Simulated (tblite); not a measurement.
# Saddle-point search of C3H6OS

The run: saddle-point search of C3H6OS, SMILES O=S1CCC1. Method and program: GFN2-xTB saddle search (eigenvector following) and harmonic vibrations, gas phase (tblite 0.8.0).

The run did not end well.

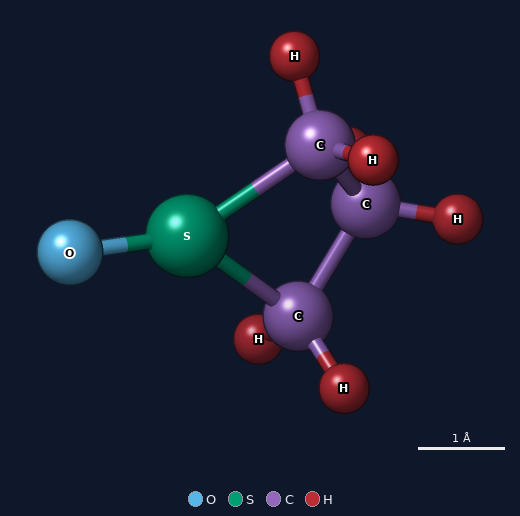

*The structure as given in the input (ball-and-stick view, seen at a tilt).*

The input
```
{"job": {"xc": "GFN2-xTB", "basis": "xTB", "kind": "saddle"}, "charge": 0, "multiplicity": 1}
O      2.821136    -0.210199    -0.645463
S      1.365929    -0.117885    -0.358499
C     -0.008053     1.184801    -0.244022
C     -0.935038    -0.013750    -0.033474
C     -0.002874    -1.089801     0.525887
H     -0.052435     1.693535    -1.197288
H     -0.024971     1.891875     0.583770
H     -1.360493    -0.335182    -0.980478
H     -1.742338     0.218981     0.659660
H     -0.017806    -1.149612     1.612875
H     -0.043057    -2.072763     0.077032
```

The first line tells a small driver script what to run in tblite; the rest is the geometry in Å.

Run on 1 CPU thread, shared host.

Launch command:
```bash
OMP_NUM_THREADS=1 python <driver script> task.json out
```

Output
```
step      E/eV     max force
  0    -453.78560   5.7302
  1    -454.48087   4.2121
  2    -454.99899   2.4086
  3    -455.34081   1.4524
  4    -455.47492   1.6289
  5    -455.58146   1.3203
  6    -455.68785   0.8727
  7    -455.76144   0.7369
  8    -455.77913   0.7509
  9    -455.71379   0.7140
 10    -455.60812   0.8262
 11    -455.50682   0.8807
 12    -455.37475   0.9608
 13    -455.23239   1.0592
 14    -455.11667   1.1508
 15    -454.99150   1.1697
 16    -454.87834   1.1160
 17    -454.74729   1.1199
 18    -454.68951   1.1731
 19    -454.55088   1.1984
 20    -454.58746   1.1368
 21    -454.42337   1.0655
 22    -454.27079   1.0294
 23    -454.13527   0.9414
 24    -454.01416   0.8786
 25    -453.90575   0.8007
 26    -453.80414   0.6144
 27    -453.71342   0.5710
 28    -453.64027   0.4971
 29    -453.58392   0.4775
 30    -453.54163   0.4780
 31    -453.52571   0.3570
 32    -453.50964   0.4380
 33    -453.49827   0.4475
 34    -453.48798   0.6479
 35    -453.47580   0.6938
 36    -453.49083   0.3790
 37    -453.50163   0.4097
 38    -453.50436   0.1746
 39    -453.50992   0.2109
 40    -453.51239   0.2154
 41    -453.51903   0.2430
 42    -453.52480   0.3653
 43    -453.53321   0.2661
 44    -453.53810   0.6025
 45    -453.53593   0.0963
 46    -453.54124   0.0901
 47    -453.54735   0.1761
 48    -453.54388   0.0529
 49    -453.54759   0.0650
 50    -453.55135   0.0766
 51    -453.55496   0.0557
 52    -453.55961   0.1072
 53    -453.55690   0.0393
 54    -453.55955   0.0475
 55    -453.56210   0.0544
 56    -453.56453   0.0425
 57    -453.56771   0.0698
 58    -453.57077   0.0863
 59    -453.57372   0.0878
 60    -453.57651   0.0874
 61    -453.58010   0.0851
 62    -453.58454   0.2124
 63    -453.58220   0.0460
 64    -453.58508   0.0707
 65    -453.58821   0.0832
 66    -453.59176   0.0519
 67    -453.59724   0.0989
 68    -453.59384   0.0291
 69    -453.59751   0.0383
 70    -453.60022   0.0991
lowest wavenumbers (cm-1): -149.7 -43.6 151.1 259.1 295.8 443.8
```

Trajectory as extended XYZ (Å, eV, eV/Å), 9 of the 12 frames kept, from step=0 to step=70
```
11
Properties=species:S:1:pos:R:3:forces:R:3 step=0 energy=-453.78560
O     2.8211   -0.2102   -0.6455    0.5830   0.8890   2.6200
S     1.3659   -0.1179   -0.3585   -1.3160  -1.7930  -5.2810
C    -0.0081    1.1848   -0.2440    0.3740   0.2550   1.4120
C    -0.9350   -0.0137   -0.0335   -0.0060  -0.0010  -0.0040
C    -0.0029   -1.0898    0.5259    0.3770   0.6580   1.2750
H    -0.0524    1.6935   -1.1973   -0.0040   0.0100   0.0110
H    -0.0250    1.8919    0.5838    0.0100  -0.0060  -0.0080
H    -1.3605   -0.3352   -0.9805   -0.0010  -0.0060  -0.0170
H    -1.7423    0.2190    0.6597   -0.0230  -0.0050  -0.0140
H    -0.0178   -1.1496    1.6129    0.0090   0.0020  -0.0090
H    -0.0431   -2.0728    0.0770   -0.0040  -0.0040   0.0140
11
Properties=species:S:1:pos:R:3:forces:R:3 step=6 energy=-455.68785
O     2.6735   -0.2122   -0.2139   -0.6990   0.4100   0.3240
S     1.2787   -0.2070   -0.6686    0.6910  -0.1020  -0.1370
C     0.0164    1.1552   -0.2493    0.0930  -0.1440  -0.1670
C    -0.9571   -0.0001   -0.0083   -0.0540  -0.0610  -0.0050
C     0.0608   -1.0521    0.4409   -0.2030  -0.0800   0.0340
H    -0.1389    1.6908   -1.1833   -0.1350   0.1150   0.0650
H     0.0750    1.8829    0.5597    0.4360  -0.4200   0.0490
H    -1.3626   -0.3107   -0.9684   -0.2520  -0.0180   0.0080
H    -1.7723    0.1945    0.6850    0.0130   0.0380   0.0260
H     0.2429   -1.0735    1.5186    0.2100   0.2410  -0.3240
H    -0.1165   -2.0677    0.0874   -0.1000   0.0210   0.1270
11
Properties=species:S:1:pos:R:3:forces:R:3 step=19 energy=-454.55088
O     2.6766   -0.8337   -0.1548   -0.3220   1.1260   0.2540
S     1.4407   -0.1720   -0.6176    0.0330  -0.1500  -0.0380
C    -0.1045    1.2764   -0.1544    0.1430  -0.1770  -0.2530
C    -0.9596    0.0285    0.0029   -0.0230  -0.0320  -0.0150
C     0.1262   -0.9796    0.3287   -0.1120  -0.1420   0.0110
H    -0.0004    1.6270   -1.1751   -0.2720   0.0660  -0.0030
H    -0.4574    2.1098    0.4758    0.9900  -0.5010   0.0900
H    -1.4629   -0.2218   -0.9286   -0.1010  -0.0820  -0.0280
H    -1.7019    0.0759    0.7995   -0.0290   0.1950  -0.0440
H     0.4241   -0.8881    1.3716   -0.0550  -0.1530   0.0010
H     0.0191   -2.0225    0.0521   -0.2520  -0.1490   0.0260
11
Properties=species:S:1:pos:R:3:forces:R:3 step=25 energy=-453.90575
O     2.7446   -1.0320   -0.0312   -0.1490   0.7210   0.1160
S     1.6428   -0.1680   -0.5044   -0.2320  -0.0300   0.0030
C    -0.2637    1.3811   -0.1780    0.1980  -0.1310  -0.2040
C    -0.9392    0.0731    0.0878   -0.0580  -0.0520  -0.0260
C     0.1721   -0.9518    0.2383   -0.0950  -0.1440   0.0760
H     0.1021    1.5348   -1.1858   -0.2000  -0.0020   0.1170
H    -0.7663    2.2635    0.2397    0.6940  -0.3940   0.0650
H    -1.5986   -0.1960   -0.7479   -0.0010   0.0090   0.0640
H    -1.5450    0.0974    0.9985    0.0070   0.1000  -0.1280
H     0.4333   -1.0675    1.2931   -0.0640  -0.0930  -0.1510
H     0.0180   -1.9345   -0.2101   -0.1010   0.0150   0.0680
11
Properties=species:S:1:pos:R:3:forces:R:3 step=38 energy=-453.50436
O     2.5662   -1.5837   -0.6661   -0.0120   0.0700   0.0780
S     1.7909   -0.3356   -0.5019   -0.0260  -0.1650  -0.0510
C    -0.5345    1.4778   -0.1511   -0.0300  -0.0360  -0.0360
C    -0.9148    0.0718   -0.0575    0.0000   0.0290   0.0130
C     0.2863   -0.7984    0.4231    0.0480   0.0000   0.0200
H     0.2051    1.7899   -0.8644   -0.0320  -0.0220   0.0320
H    -1.0098    2.2253    0.4494   -0.0180   0.0420   0.0480
H    -1.2103   -0.3270   -1.0336    0.0080   0.0190   0.0120
H    -1.7463   -0.0717    0.6366    0.0320   0.0110  -0.0310
H     0.4470   -0.5786    1.4780   -0.0020  -0.0350  -0.0820
H     0.1203   -1.8700    0.2876    0.0320   0.0880  -0.0010
11
Properties=species:S:1:pos:R:3:forces:R:3 step=44 energy=-453.53810
O     2.5370   -1.7146   -0.5675    0.0400  -0.0440   0.0270
S     1.7567   -0.4625   -0.5945   -0.0390   0.0520  -0.0080
C    -0.5978    1.4913   -0.1348   -0.0210   0.2980   0.3430
C    -0.8905    0.0670   -0.1670    0.0500  -0.0120   0.0230
C     0.3009   -0.7499    0.4537   -0.0490   0.0100   0.0060
H    -0.1306    1.9765   -0.9746   -0.1170  -0.0230   0.1440
H    -0.7430    2.0602    0.7855    0.1390  -0.2960  -0.5060
H    -1.0526   -0.2918   -1.1832   -0.0050   0.0070   0.0130
H    -1.7647   -0.1735    0.4429    0.0130   0.0030  -0.0170
H     0.4717   -0.3775    1.4599   -0.0110  -0.0170  -0.0180
H     0.1129   -1.8251    0.4796   -0.0010   0.0210  -0.0070
11
Properties=species:S:1:pos:R:3:forces:R:3 step=50 energy=-453.55135
O     2.5127   -1.7693   -0.5702   -0.0030  -0.0040   0.0050
S     1.7893   -0.4813   -0.5640   -0.0030  -0.0100  -0.0020
C    -0.6209    1.5025   -0.1322    0.0130   0.0400  -0.0030
C    -0.8729    0.0734   -0.1785    0.0090   0.0010   0.0000
C     0.3126   -0.7391    0.4597   -0.0060   0.0040   0.0010
H    -0.2360    2.0248   -0.9881   -0.0540  -0.0120   0.0530
H    -0.6988    2.0372    0.7971    0.0310  -0.0330  -0.0400
H    -1.0219   -0.2808   -1.1978    0.0110   0.0040  -0.0050
H    -1.7475   -0.1896    0.4228    0.0030  -0.0040  -0.0180
H     0.4687   -0.3661    1.4674    0.0010   0.0080  -0.0030
H     0.1148   -1.8119    0.4836   -0.0010   0.0070   0.0110
11
Properties=species:S:1:pos:R:3:forces:R:3 step=63 energy=-453.58220
O     2.4479   -1.9035   -0.5315   -0.0050  -0.0030   0.0020
S     1.7697   -0.5930   -0.5949   -0.0020  -0.0080  -0.0010
C    -0.6573    1.5138   -0.0932    0.0020   0.0180  -0.0130
C    -0.8000    0.0772   -0.2357   -0.0020   0.0010   0.0010
C     0.3209   -0.7033    0.5027   -0.0020   0.0020   0.0000
H    -0.6782    2.1677   -0.9432   -0.0230  -0.0170   0.0360
H    -0.4503    1.9411    0.8702    0.0100  -0.0050  -0.0150
H    -0.8146   -0.2171   -1.2888    0.0130   0.0040   0.0010
H    -1.7361   -0.2724    0.2170    0.0070  -0.0010  -0.0170
H     0.5077   -0.2487    1.4713    0.0030   0.0040  -0.0010
H     0.0905   -1.7617    0.6261   -0.0020   0.0040   0.0060
11
Properties=species:S:1:pos:R:3:forces:R:3 step=70 energy=-453.60022
O     2.3365   -2.0362   -0.5777   -0.0520   0.0780  -0.0050
S     1.7829   -0.6651   -0.5870    0.0310  -0.0940   0.0040
C    -0.7153    1.5233   -0.0608   -0.0030  -0.0230   0.0000
C    -0.7434    0.0883   -0.2540   -0.0020   0.0040  -0.0020
C     0.3447   -0.6682    0.5381   -0.0010   0.0010   0.0020
H    -0.9116    2.1961   -0.8719   -0.0270   0.0030   0.0030
H    -0.4003    1.9423    0.8757    0.0060   0.0010   0.0050
H    -0.6350   -0.1595   -1.3211    0.0200   0.0120   0.0100
H    -1.7035   -0.3388    0.0621    0.0190   0.0000  -0.0250
H     0.5565   -0.1706    1.4799    0.0080   0.0070  -0.0030
H     0.0886   -1.7117    0.7166    0.0000   0.0100   0.0110
```

What the run reported

- outcome: not converged
- total energy: −453.6002 eV
- point group: C1
- wall time: 5.7 s
- peak memory: 0.19 GiB

The run did not converge. At least one of its steps failed, so the values that rest on that step are not results.

Hardware: one thread of Arm Neoverse V1. The machine was shared with other jobs.
